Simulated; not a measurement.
Consider CH3BClF.

```tsv
atom	x (Å)	y (Å)	z (Å)
B	-0.3961	-0.6156	-0.3801
Cl	-0.0311	-0.8831	-2.0817
C	0.2803	0.5220	0.4321
H	1.3541	0.3231	0.5144
F	-1.2661	-1.4422	0.1676
H	-0.1327	0.6174	1.4369
H	0.1916	1.4785	-0.0891
```

The reactant side of a reaction path; geometry: PBE0-D4/def2-TZVP.

These are results of an electronic-structure code, RKS PBE0-D4/def2-TZVPP, not measurements.

**Predict the electron density and electron localisation function between the atoms.**

B–F (1.32 Å): the density is about 2.2 e/Å³ at the midpoint; the ELF peaks at about 0.85 between the atoms: a shared but strongly polarised pair.
C–B (1.55 Å): the density is about 1.5 e/Å³ at the midpoint; the ELF peaks at about 1 between the atoms: localised, covalent bonding.
B–Cl (1.76 Å): ρ at the midpoint is about 1.4 e/Å³; the ELF peaks at about 0.90 between the atoms; a polar covalent bond.
C–H (1.09 Å): the density is about 2 e/Å³ at the midpoint; the ELF climbs to about 1 towards the hydrogen, as it does in any bond to H; a covalent bond by its length.

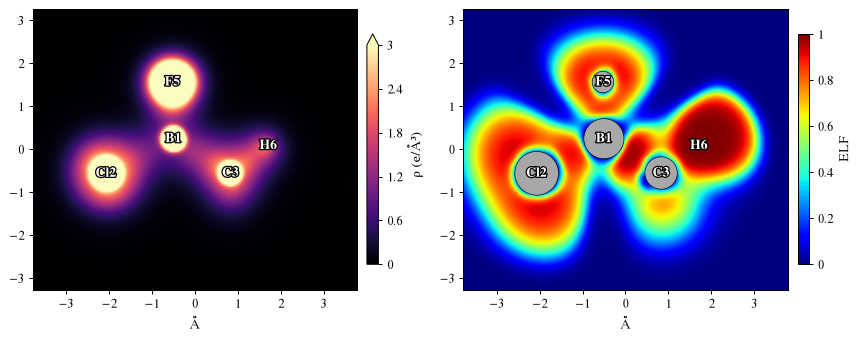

Computed electron density and electron localisation function on the plane of atoms C3, B1 and F5, in this order. Grey discs cover the atomic cores in the ELF map. 

Run time: the PBE0-D4/def2-TZVPP run behind this (7 atoms in its input) took 2.3 s of wall time on 2 threads of Arm Neoverse V1. Launch command: `dft run in.yaml --threads 2 --pin off --events-out ev --progress --plain --max-ram 4352MiB`. The host was shared, and the program was a development build.
